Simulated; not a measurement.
# Calculations on BNH₅Cl

**1. Relaxation**

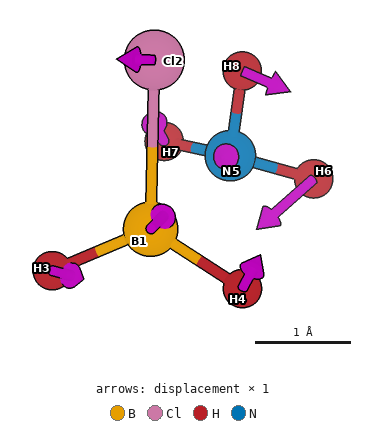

A relaxation of BNH₅Cl. The starting structure is drawn; purple arrows show the displacements, at their true length. The two geometries are superimposed by the best rigid fit.

Style: ball-and-stick. Shown from a free direction.

The run was meant to prepare an end point of a later path (reaction) calculation, from a guessed geometry; whether the relaxed structure still is that end point isn't judged here.

Theory: RKS B3LYP-D4/def2-mTZVP. (no spin polarisation; force threshold 0.03 eV/Å; at most 50 steps)

What happened in the run?

H6 moves most after the best rigid fit: 0.88 Å. By element the largest moves are H 0.88 Å, B 0.66 Å, N 0.46 Å, Cl 0.44 Å. Near-neighbour distances that change, for instance: B1–N5 2.734 → 1.638 Å, B1–Cl2 1.832 → 1.882 Å, B1–H3 1.179 → 1.196 Å, N5–H8 1.035 → 1.020 Å. New bonds form, among them: B1–N5 (2.73 → 1.64 Å). Bond angles that change, for instance: H3–B1–H4 126.1° → 116.0°, Cl2–B1–H3 116.7° → 111.8°. After 9 geometry steps the energy has fallen by 24.9 kcal/mol. Largest force component: 0.95 eV/Å at the start, 0.028 eV/Å at the end. Cost: 30 s on 1 thread of Arm Neoverse V1, on a shared host, peak memory 0.13 GiB.

Limits of the set-up: the start holds two separate molecules, 2.6 Å apart at their closest, whose relative position is a soft coordinate.

**2. Relaxation**

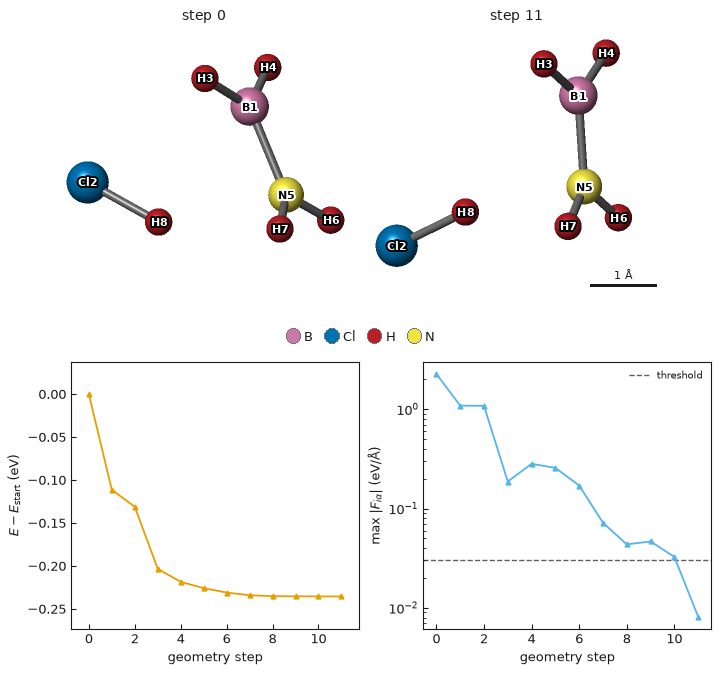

First and last geometry of a relaxation of BNH5Cl, with the history of the run. A ball-and-stick model, seen at a tilt.

The run was meant to prepare an end point of a later path (reaction) calculation, from a guessed geometry; whether the relaxed structure still is that end point isn't judged here.

Method: RKS B3LYP-D4/def2-mTZVP.

The input:
```yaml
crystal:
  periodic: [false, false, false]
  atoms:
    - { symbol: B, position_ang: [0.0857, -0.493272, -0.207324] }
    - { symbol: Cl, position_ang: [-0.249669, 0.457209, 2.691593] }
    - { symbol: H, position_ang: [1.10461, 0.107529, -0.284201] }
    - { symbol: H, position_ang: [-0.973743, -0.039936, -0.485647] }
    - { symbol: "N", position_ang: [0.141399, -1.894579, 0.243928] }
    - { symbol: H, position_ang: [-0.663119, -2.504139, 0.222369] }
    - { symbol: H, position_ang: [1.013149, -2.38341, 0.386481] }
    - { symbol: H, position_ang: [-0.126428, -0.778202, 2.187301] }
basis:
  gaussian: { orbitals: def2-mTZVP }
hamiltonian:
  xc: b3lyp
  dispersion: d4
relax:
  f_tol: 0.03
  max_steps: 50
output:
  orbitals: {}
```

Run as
```bash
dft run input.yaml --threads 1 --pin off --max-ram 2048MiB --backend cpu --events-out ev --progress --plain --runs-dir out
```

> Did the run converge, and what did it change?

It converged. Cl2 moves most after the best rigid fit: 0.98 Å. Largest moves by element: Cl 0.98 Å, H 0.52 Å, B 0.34 Å, N 0.27 Å. Some distances before and after: B1–N5 1.473 → 1.399 Å, Cl2–H8 1.340 → 1.313 Å. The energy falls by 0.235 eV in 11 geometry steps. Largest force component: 2.3 eV/Å at the start, 0.0082 eV/Å at the end.

Limits of the set-up: the start holds two separate molecules, 2.3 Å apart at their closest, whose relative position is a soft coordinate.

**3. Path**

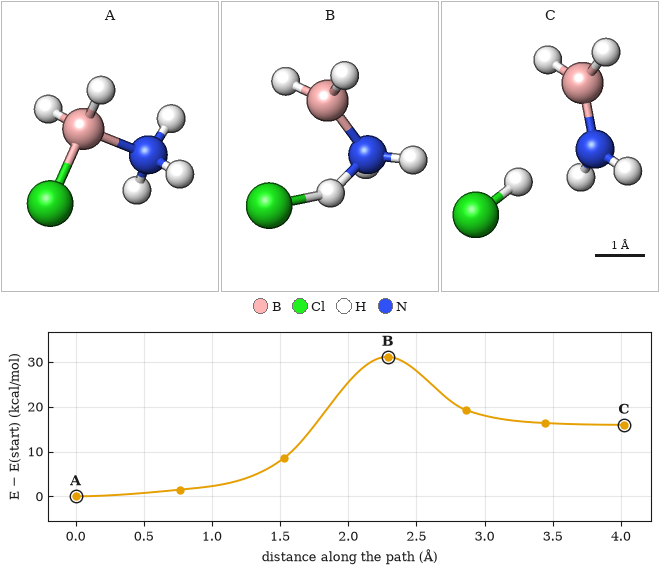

NEB run on BNH5Cl. Images are numbered from 0 (start) to 6 (end). Frames A to C are images 0, 3, 6. A ball-and-stick model, seen at a tilt.

Level of theory: RKS B3LYP-D4/def2-mTZVP. Run with 5 movable images; climbing image; force threshold 0.05 eV/Å; iteration limit 60; starting path through a guess of the saddle point.

Question: What happens along the path, and what is the barrier?

Answer: Breaking: B–Cl (1.88 → 3.97 Å), H–N (1.02 → 2.10 Å). Forming: Cl–H (2.89 → 1.31 Å). Forward barrier 31.1 kcal/mol, backward barrier 15.2 kcal/mol, with image 3 at the top; the reaction energy is +16.0 kcal/mol. The band converged in 10 iterations. The largest component of the band force went from 5.6 to 0.043 eV/Å. The climbing image converged on the top of the path. Its vibrational analysis gives one imaginary mode (1063i cm⁻¹), as a transition state must have.

Cost: 2.1 min on 1 thread of Arm Neoverse V1, on a shared host, peak memory 0.16 GiB.
